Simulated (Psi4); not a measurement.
# INa (Sodium Iodide) at MP2/def2-TZVPP (density fitting, core potential, density fitting for correlation, sweep point 4)

Aim: the vertical ionisation energy of INa (Sodium Iodide) at MP2/def2-TZVPP (density fitting, core potential, density fitting for correlation, sweep point 4), from 2 runs. 

The results are computed with Psi4 1.11.

## (1) The structure to begin with

INa has 2 atoms, charge 0, and is taken as a singlet. As SMILES, `[Na][I]`. Geometry: a GFN2-xTB relaxation, a rough one for these elements and not checked as a minimum.

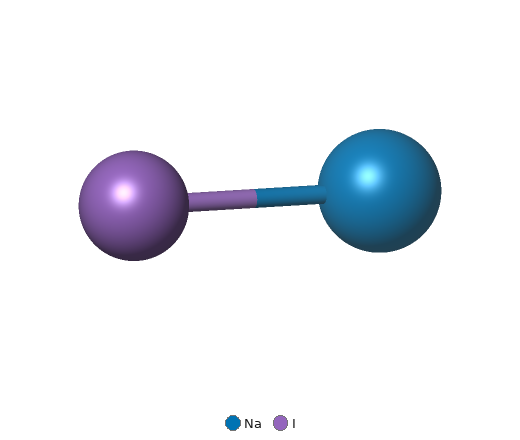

Viewed from a chosen angle; sodium blue, iodine purple.

## (2) A single-point energy at MP2/def2-TZVPP (density fitting, core potential, density fitting for correlation, sweep point 4)

ina.dat

```
memory 1.6 GB

molecule m {
  Na     0.00000000     0.00000000     0.00000000
  I      0.00000000     0.00000000     5.29712909
  units bohr
  symmetry c1
}

set basis def2-TZVPP
set puream true
set scf_type df
set num_frozen_docc 5

result, w = energy('mp2', return_wfn=True)
```

Launch:

```bash
psi4 ina.dat ina.out -n 1
```

ina.out:

```text
Psi4 1.11 release

   => Loading Basis Set <=

    Name: DEF2-TZVPP
    Role: ORBITAL
    Keyword: BASIS

    !!!  WARNING: ECP capability is in beta. Please check occupations closely.  !!!

         ---------------------------------------------------------
                                   SCF
                              RHF Reference
                        1 Threads,   1525 MiB Core
         ---------------------------------------------------------

  ==> Geometry <==

    Molecular point group: c1
    Full point group: C_inf_v

    Geometry (in Bohr), charge = 0, multiplicity = 1:

[... 98 lines left out ...]
   @DF-RHF iter   1:  -458.42424709963018   -3.07344e+00   7.80959e-03 ADIIS/DIIS
[... 3 lines left out ...]
   @DF-RHF iter   5:  -458.59913630637413   -8.62229e-06   2.39147e-05 DIIS
[... 3 lines left out ...]
   @DF-RHF iter   9:  -458.59913872295976   -1.93904e-09   5.37746e-08 DIIS
[... 27 lines left out ...]
    Final Occupation by Irrep:
[... 11 lines left out ...]
    Two-Electron Energy =                 340.9243565389602963
[... 17 lines left out ...]
 Dipole Z            :         25.1086755          -29.0206524           -3.9119769
[... 40 lines left out ...]
	-----------------------------------------------------------
	 ==================> DF-MP2 Energies <====================
	-----------------------------------------------------------
	 Reference Energy          =    -458.5991387230146756 [Eh]
	 Singles Energy            =      -0.0000000000000000 [Eh]
	 Same-Spin Energy          =      -0.2303243027155119 [Eh]
	 Opposite-Spin Energy      =      -0.4339224464385221 [Eh]
	 Correlation Energy        =      -0.6642467491540339 [Eh]
	 Total Energy              =    -459.2633854721686930 [Eh]
	-----------------------------------------------------------
	 ================> DF-SCS-MP2 Energies <==================
	-----------------------------------------------------------
	 SCS Same-Spin Scale       =       0.3333333333333333 [-]
	 SCS Opposite-Spin Scale   =       1.2000000000000000 [-]
	 SCS Same-Spin Energy      =      -0.0767747675718373 [Eh]
	 SCS Opposite-Spin Energy  =      -0.5207069357262265 [Eh]
	 SCS Correlation Energy    =      -0.5974817032980638 [Eh]
	 SCS Total Energy          =    -459.1966204263127338 [Eh]
	-----------------------------------------------------------

	total time  =          0 seconds =       0.00 minutes

    Psi4 run time: 0:00:01.16
```

It took 2 s on 1 thread of Intel Xeon Platinum 8488C (Sapphire Rapids), shared host; peak memory 0.21 GiB.

## (3) The doublet cation

job.in

```
memory 1600 MB

molecule {
  1 2
  Na     0.00000000     0.00000000     0.00000000
  I      0.00000000     0.00000000     5.29712909
  units au
  symmetry c1
}

set {
  reference uhf
  puream true
  scf_type df
  num_frozen_docc 5
  maxiter 150
}

e, wfn = energy("mp2/def2-TZVPP", return_wfn=True)
print_variables()
```

Launch:

```bash
psi4 -n 1 job.in job.out
```

job.out:

```text
Psi4 1.11 release

   => Loading Basis Set <=

    Name: DEF2-TZVPP
    Role: ORBITAL
    Keyword: BASIS

    !!!  WARNING: ECP capability is in beta. Please check occupations closely.  !!!

         ---------------------------------------------------------
                                   SCF
                              UHF Reference
                        1 Threads,   1525 MiB Core
         ---------------------------------------------------------

  ==> Geometry <==

    Molecular point group: c1
    Full point group: C_inf_v

    Geometry (in Bohr), charge = 1, multiplicity = 2:

[... 95 lines left out ...]
                           Total Energy        Delta E     RMS |[F,P]|
[... 6 lines left out ...]
   @DF-UHF iter   5:  -458.33853400815406   -2.68432e-05   1.30005e-05 DIIS
[... 5 lines left out ...]
   @DF-UHF iter  11:  -458.33853468754813   -7.78755e-12   6.42785e-09 DIIS
[... 8 lines left out ...]
   @S   Observed:                5.000000000E-01
[... 53 lines left out ...]
    Total Energy =                       -458.3385346875481332
[... 62 lines left out ...]
	 Same-Spin Energy          =      -0.2179413070514107 [Eh]
[... 10 lines left out ...]
	 SCS Correlation Energy    =      -0.5657172208283698 [Eh]
[... 31 lines left out ...]
  "SCS-MP2 TOTAL ENERGY"                 =>    -458.904251908377
[... 2 lines left out ...]
  Array Variable Map:
  ----------------------------------------------------------------------------
  "CURRENT DIPOLE"                       =>       0.000000000570 ... -3.584081229512 1 by 3
  "SCF DIPOLE"                           =>       0.000000000570 ... -3.584081229512 1 by 3
  "SCF TOTAL ENERGIES"                   =>    -455.350803115473 ... -458.338534687548 1 by 12

    Psi4 run time: 0:00:01.27
```

Run time: 2.1 s. Hardware: 1 thread of Intel Xeon Platinum 8488C (Sapphire Rapids), shared host; peak memory 0.21 GiB.

## (4) Outcome

Level: MP2/def2-TZVPP (density fitting, core potential, density fitting for correlation, sweep point 4), 5 core orbitals frozen.

| quantity | value |
| --- | --- |
| singlet INa: total energy | -459.26339 Eh |
| singlet INa: HOMO energy (Hartree–Fock orbitals) | -8.17 eV |
| singlet INa: LUMO energy (Hartree–Fock orbitals) | -0.58 eV |
| singlet INa: HOMO–LUMO gap (Hartree–Fock orbitals) | 7.58 eV |
| singlet INa: correlation energy (5 core orbitals frozen) | -664.2 mEh |
| doublet cation: total energy | -458.96737 Eh |
| doublet cation: HOMO energy (Hartree–Fock orbitals) (highest over α and β) | -15.29 eV |
| doublet cation: LUMO energy (Hartree–Fock orbitals) (lowest over α and β) | -6.21 eV |
| doublet cation: correlation energy (5 core orbitals frozen) | -628.8 mEh |
| doublet cation: ⟨S²⟩ | 0.760 |
| vertical ionisation energy (to the doublet cation) | 8.055 eV |

**Reading.** The vertical ionisation energy comes to 8.06 eV (186 kcal/mol).
